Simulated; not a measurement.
# 3-layer 1T-PbCl2 (AA) in a perpendicular field, part 3 of 3

What dipole does a perpendicular field induce in the 3-layer 1T-PbCl2 (AA), and does the gap follow? A positive field points along +c.

Plane-wave DFT, PBE-D3(BJ), built-in PAW.

So far, gap on the k-mesh (eV): step 2 (relaxation) 2.85; step 5 (single point, field -0.1 V/Å) 2.66; step 6 (atoms held, field 0.2 V/Å) 2.34; step 7 (atoms held, field -0.2 V/Å) 2.34; step 8 (atoms held, field 0.35 V/Å) 1.82.

## Step 9: Response, atoms held

This step: plane-wave DFT, PBE-D3(BJ), built-in PAW; response to a field along the normal, atoms held.

The dipoles give the slope, and the difference of two potentials shows where the field is screened.

Numbers from this step:

| Item | Value |
| --- | --- |
| equivalent conductor thickness p/(ε₀AE) | 11.82 Å |
| distance between the outer atoms | 14.43 Å |

Dipole of the cell against applied field:

| applied field (V/Å) | dipole of the cell (e·Å) |
| --- | --- |
| -0.200 | -0.214 |
| -0.100 | -0.107 |
| 0.000 | -9.9e-7 |
| 0.100 | 0.107 |
| 0.200 | 0.214 |
| 0.350 | 0.374 |

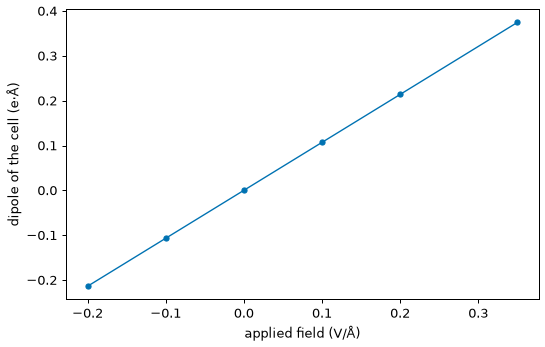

Dipole of the cell against applied field.

Local field over the applied field, running mean. From the potentials at -0.1 and 0.1 V/Å; running mean over 2.5 Å. The local field over applied field by z:

| z (Å) | local field over applied field |
| --- | --- |
| 5.0 | 0.999 |
| 7.5 | 0.775 |
| 10.0 | 0.174 |
| 12.5 | 0.413 |
| 15.0 | 0.263 |
| 17.5 | 0.275 |
| 20.0 | 0.401 |
| 22.5 | 0.179 |
| 25.0 | 0.792 |
| 27.5 | 0.999 |

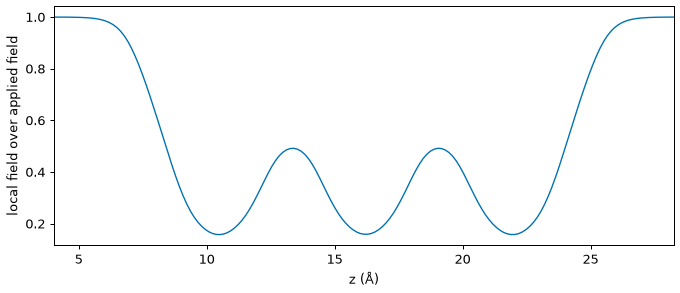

Local field over applied field against z.

The induced electron density oscillates, so the rows of the table below give means over windows of 2 Å about each position, cut where the curve ends. Its maxima inside the range that stand out by 2 % of the span (Å: e/Å³ per V/Å): 8.2: 0.00305, 10.8: 2.8e-4, 14.0: 0.00235, 16.6: 2.9e-4, 19.7: 0.00234, 22.3: 3.3e-4. Its minima: 10.1: -3.3e-4, 12.7: -0.00234, 15.9: -2.9e-4, 18.5: -0.00235, 21.6: -2.8e-4, 24.2: -0.00305.

Electrons, planar mean, per unit field. Induced electron density against z; means over each step:

| z (Å) | induced electron density (e/Å³ per V/Å) |
| --- | --- |
| 6 | 1.2e-4 |
| 8 | 0.00195 |
| 10 | 2.8e-4 |
| 12 | -0.00125 |
| 14 | 0.00110 |
| 16 | 1.5e-4 |
| 18 | -0.00141 |
| 20 | 0.00137 |
| 22 | -2.5e-5 |
| 24 | -0.00197 |
| 26 | -3.2e-4 |
| 28 | -3.8e-6 |

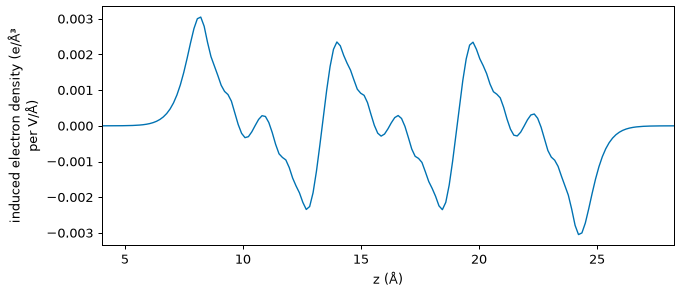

Induced electron density against z.

The smaller of the gaps on the path and on the k-mesh, counted as 0 under 0.03 eV. Table of gap by applied field:

| applied field (V/Å) | gap (eV) |
| --- | --- |
| -0.200 | 2.34 |
| -0.100 | 2.66 |
| 0.000 | 2.85 |
| 0.100 | 2.66 |
| 0.200 | 2.34 |
| 0.350 | 1.82 |

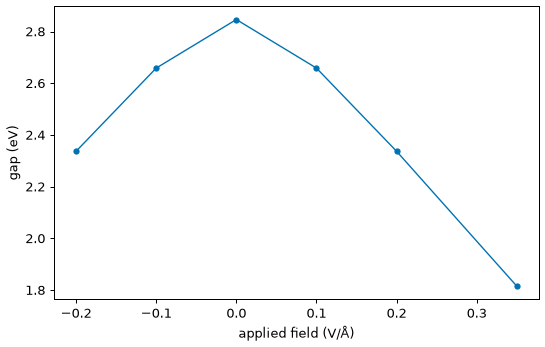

Gap, plotted against applied field.

By hand: between -0.1 and 0.1 V/Å the dipole changes by 0.2138 e·Å, a slope of 1.069 e·Å²/V. A perfect conductor of thickness t has p = ε₀AEt, so t = 180.95 × 1.069 / 16.361 = 11.82 Å (e/ε₀ = 180.95 V·Å, A in Å²).

The induced dipole is that of a conductor 11.82 Å thick.

## Step 10: A changed input

This step: plane-wave DFT, PBE-D3(BJ), built-in PAW.

An input spoilt on purpose, to show how the run answers: it repeats the earlier run at 0.1 V/Å with efield.amplitude from 0.1 to 0 and efield.dipole_correction from true to false, and scf.max_iter set to 100.

Input file input.yaml:

```yaml
crystal:
  lattice:
    - [4.3464674657, 0.0, 0.0]
    - [-2.1732337329, 3.7641512421, 0.0]
    - [0.0, 0.0, 32.434182078]
  atoms:
    - { symbol: Cl, position: [0.6666666667, 0.3333333333, 0.2774850304] }
    - { symbol: Pb, position: [0.0, 0.0, 0.3238936712] }
    - { symbol: Cl, position: [0.3333333333, 0.6666666667, 0.3699860984] }
    - { symbol: Cl, position: [0.6666666667, 0.3333333333, 0.4539576582] }
    - { symbol: Pb, position: [0.0, 0.0, 0.5] }
    - { symbol: Cl, position: [0.3333333333, 0.6666666667, 0.5460423418] }
    - { symbol: Cl, position: [0.6666666667, 0.3333333333, 0.6300139016] }
    - { symbol: Pb, position: [0.0, 0.0, 0.6761063288] }
    - { symbol: Cl, position: [0.3333333333, 0.6666666667, 0.7225149696] }
kpoints:
  mp_grid: { grid: [18, 18, 1] }
  band_path:
    path: [[0, 0, 0], [0.5, 0, 0], [0.33333333, 0.33333333, 0], [0, 0, 0]]
    npoints: 16
hamiltonian:
  xc: pbe
  dispersion: d3bj
scf:
  occupations: { method: fermi_dirac, width: 0.02585 }
  convergence: { dr2_threshold: 1.0e-10 }
  max_iter: 100
efield:
  axis: 3
  dipole_correction: false
  ramp_position: 0.9605
  ramp_width: 0.0789
  amplitude: 0
output:
  write_potential: true
  write_density: true
  volumetric_format: npy
```

Launch:

```
$ dft run input.yaml --threads 4 --pin off --max-ram 6144MiB --backend cpu --events-out ev --progress --plain --runs-dir out
```

Log:

```text
Error: invalid value for `efield.amplitude`: is zero with dipole_correction: false — the section would apply nothing; set a non-zero amplitude, enable dipole_correction, or remove the block
```

The job ended after 0.02 s (4 threads of Intel Xeon Platinum 8488C (Sapphire Rapids), shared host; peak memory 0.043 GiB).

The input was rejected at the start.

The program's message: “Error: invalid value for `efield.amplitude`: is zero with dipole_correction: false — the section would apply nothing; set a non-zero amplitude, enable dipole_correction, or remove the block”

The fault put into the input: a field block that applies nothing.

## Step 11: Varying the input

An input spoilt on purpose, to show how the run answers: it repeats the earlier run at 0.1 V/Å with basis.ecutwfc to 30 meV, and scf.max_iter set to 100.

Changes to input.yaml since step 10:

```diff
@@ -29,6 +29,6 @@
   axis: 3
-  dipole_correction: false
+  dipole_correction: true
   ramp_position: 0.9605
   ramp_width: 0.0789
-  amplitude: 0
+  amplitude: 0.1
 output:
@@ -37 +37,3 @@
   volumetric_format: npy
+basis:
+  ecutwfc: "30 meV"
```

Log:

```text
Error: inconsistent input (basis.ecutwfc, kpoints): the smallest per-k basis holds n_pw = 0 plane waves (k-point 1, counted from 0 among those solved) but the deck needs at least 43 band(s) per channel, and no run solves more bands than the smallest per-k basis has plane waves; raise basis.ecutwfc until the smallest per-k basis, which caps the automatic band count, holds at least 43 plane waves
```

Elapsed: 0.05 s, on 4 threads; peak memory 0.099 GiB.

The input was rejected at the start.

The program's message: “Error: inconsistent input (basis.ecutwfc, kpoints): the smallest per-k basis holds n_pw = 0 plane waves (k-point 1, counted from 0 among those solved) but the deck needs at least 43 band(s) per channe …”

The fault put into the input: a cutoff in the wrong unit.

## Step 12: Outcome

- gap without field: 2.85 eV
- ionisation energy, upper face: 7.19 eV
- electron affinity, upper face: 4.34 eV
- equivalent conductor thickness, atoms held: 11.8 Å

The induced dipole equals that of a perfect conductor 11.82 Å thick, while the outer atoms lie 14.43 Å apart; an out-of-plane ε follows only once a thickness t is chosen, by 1 − 1/ε = 11.82 Å / t. The gap goes from 2.85 eV to 1.82 eV at 0.35 V/Å. In a field the lowest empty level of a wide-gap layer can be a state in the vacuum, whose place depends on the cell. With the field reversed the gap is 2.34 eV at -0.2 V/Å. Semilocal functionals give gaps that are too small, and excitons are not included. Spin-orbit coupling is left out, which matters for the bands of elements this heavy.

[Logs are printed without paths, hosts, clocks, repeated set-up lines and the standing remarks that a program may print on its own settings, such as how far it seeks lower states.]

[Hosts, paths, dates, database ids (printed as entryN), source tags and the programs' standing remarks are cut or masked in the printed files.]

[Maps of the electrostatic potential energy from the program leave out the sawtooth potential of an applied field or a dipole correction, so their vacuum need not be flat; planar profiles and work functions include it.]
